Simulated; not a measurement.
# Neighbours in BaZrSe₃, shell by shell

BaZrSe₃, cubic, space group Pm3̄m (No. 221), with a = 5.200 Å. The picture shows the structure after relaxing cell and atoms with PBEsol.

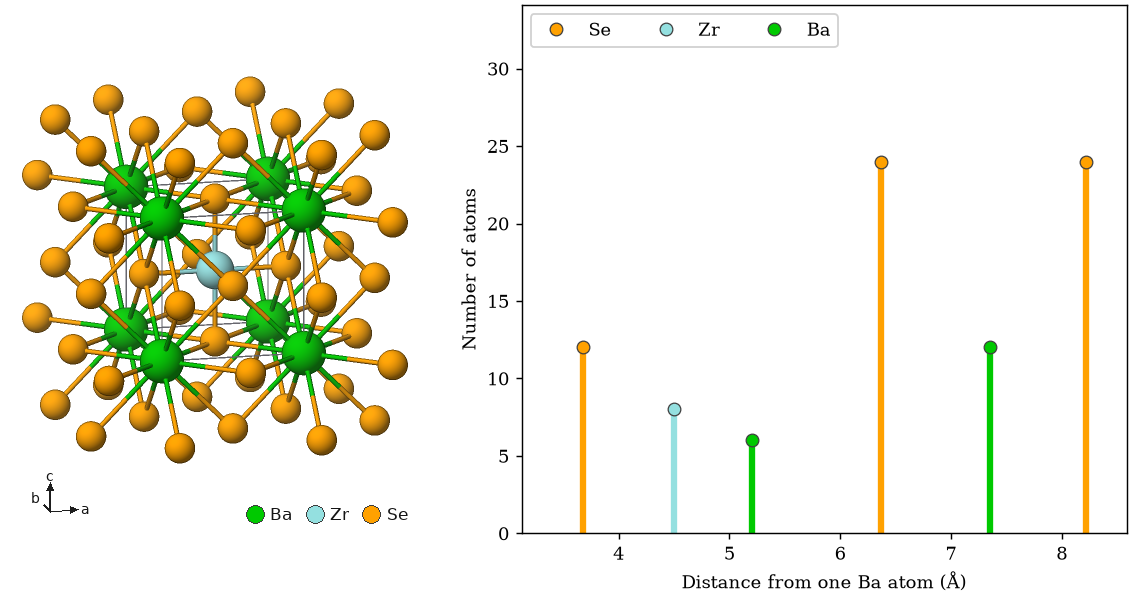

Counting outward from one Ba, the atoms come in shells: 12 Se at 3.68 Å, 8 Zr at 4.50 Å, 6 Ba at 5.20 Å and 24 Se at 6.37 Å. These are the distances at which a pair distribution function of the crystal peaks. The nearest other Ba atoms lie 5.20 Å away, 1.41 times as far as the first shell.

| distance (Å) | element | atoms |
| --- | --- | --- |
| 3.677 | Se | 12 |
| 4.504 | Zr | 8 |
| 5.200 | Ba | 6 |
| 6.369 | Se | 24 |
| 7.354 | Ba | 12 |
| 8.222 | Se | 24 |

The structure was constructed for the calculation and doesn't come from an experiment.

Cost of the run (cell relaxation, PBEsol, BaZrSe3, 5 atoms, k-mesh 8×8×8, cutoff 420 eV): 7.6 s of wall time on 4 threads of Arm Neoverse V2, shared host.
